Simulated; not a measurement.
# Atomic calculation, with input and output: Th

Atomic thorium (Th) in the configuration [Rn] 5f1 6d2 7s1. Computed at this level: scalar-relativistic Kohn-Sham, r2SCAN, spin-unpolarised, spherical densities, finite nucleus (the in-house radial solver).

## Input
```
Z 90
configuration [Rn] 5f1 6d2 7s1
relativity scalar-relativistic
functional r2scan,r2scan
spin unpolarised
nucleus finite rms 5.7848 fm
c 137.035999084
```

Energies in input and log are in hartree, lengths in bohr (the nuclear radius in fm).

Hardware: 1 thread of Arm Neoverse V2, 108 GiB of memory available, shared host.

Launched within a batch (the task file carries these settings):
```bash
python <driver script> task.json out
```

## The program's output
```
1s      1   2.0000       -4043.60388221
2s      1   2.0000        -751.01822131
2p      1   6.0000        -628.75133488
3s      1   2.0000        -188.62135278
3p      1   6.0000        -154.35122461
3d      1  10.0000        -123.45181957
4s      1   2.0000         -47.59857919
4p      1   6.0000         -36.35079768
4d      1  10.0000         -24.59785191
4f      1  14.0000         -12.03501124
5s      1   2.0000         -10.37846322
5p      1   6.0000          -6.96094125
5d      1  10.0000          -3.23273315
5f      1   1.0000          -0.00820853
6s      1   2.0000          -1.60142602
6p      1   6.0000          -0.78893077
6d      1   2.0000          -0.06782345
7s      1   1.0000          -0.13533525
Etot -26436.519348845868
Ekin 30783.17136041239
Encl -66653.35540837617
Eh 9887.664398315173
Exc -453.9996991972666
err 5.65812159872434e-07
it 16
```

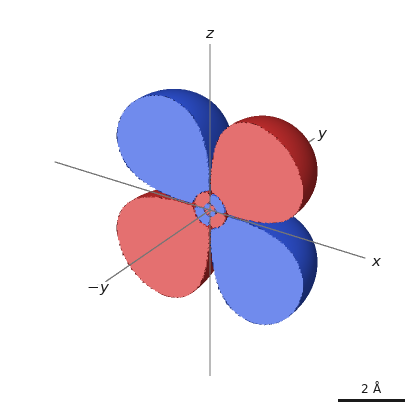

**Figure 1.** One occupied orbital is shown. The surface of constant |ψ| that holds about 95 % of the electron is drawn, red where ψ is positive and blue where it is negative, with the half in front of the xz plane cut away and the cut face painted. The radial function comes from the spherical calculation and is multiplied by a real spherical harmonic; the overall sign is chosen so that the largest lobe of P(r) is positive; at the scalar-relativistic level it is the large component. It is 6d(xz). It has the nodal planes xy and yz and 3 radial nodes, at r = 0.160, 0.431 and 1.13 bohr; only the outer 2 can be made out at this scale. The outermost maximum of P² lies at 2.56 bohr, ⟨r⟩ = 3.56 bohr, 90 % of the charge lies within 5.73 bohr, and the eigenvalue is −1.85 eV, with 2 electrons in the shell.

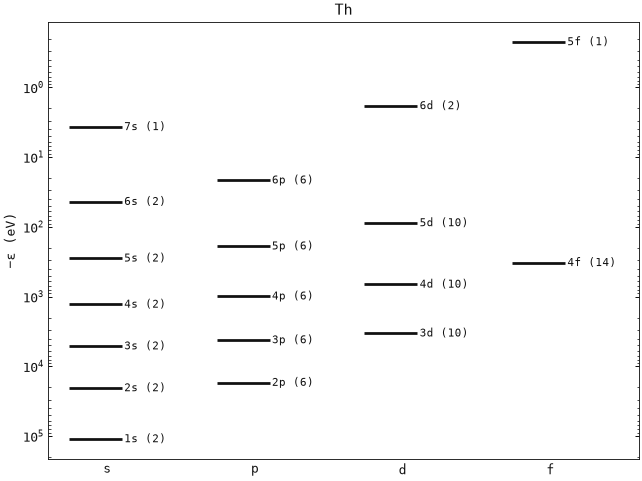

**Figure 2.** All occupied levels, on a logarithmic scale of binding energy, are drawn by angular momentum (occupations in brackets). The highest occupied level is 5f at −0.223 eV. The highest 6 occupied levels, from the top down, are 5f (−0.223 eV), 6d (−1.85 eV), 7s (−3.68 eV), 6p (−21.5 eV), 6s (−43.6 eV), 5d (−88.0 eV).

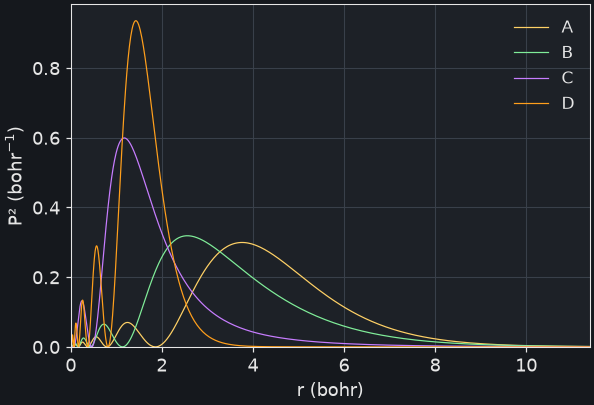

**Figure 3.** The radial probability densities P² of 6s, 6d, 5f and 7s. A is 7s; B is 6d; C is 5f; D is 6s. 6s: outer maximum at 1.43 bohr, ⟨r⟩ = 1.56 bohr, 5 nodes, eigenvalue −43.6 eV; 5f: outer maximum at 1.17 bohr, ⟨r⟩ = 1.90 bohr, 1 node, eigenvalue −0.223 eV; 6d: outer maximum at 2.56 bohr, ⟨r⟩ = 3.56 bohr, 3 nodes, eigenvalue −1.85 eV; 7s: outer maximum at 3.76 bohr, ⟨r⟩ = 4.38 bohr, 6 nodes, eigenvalue −3.68 eV. The innermost lobes are too small to be seen at this scale.

## Summary

```tsv
quantity	value
outcome	converged
total energy	−26436.5193 hartree
kinetic energy	30783.1714 hartree
electron–nucleus energy	−66653.3554 hartree
Hartree energy	9887.6644 hartree
exchange–correlation energy	−453.999699 hartree
radius at density 0.001 e/bohr³	5.39 bohr
SCF iterations	16
```

The run behind this took 0.21 s of wall time on one thread of Arm Neoverse V2. The machine was shared with other jobs.
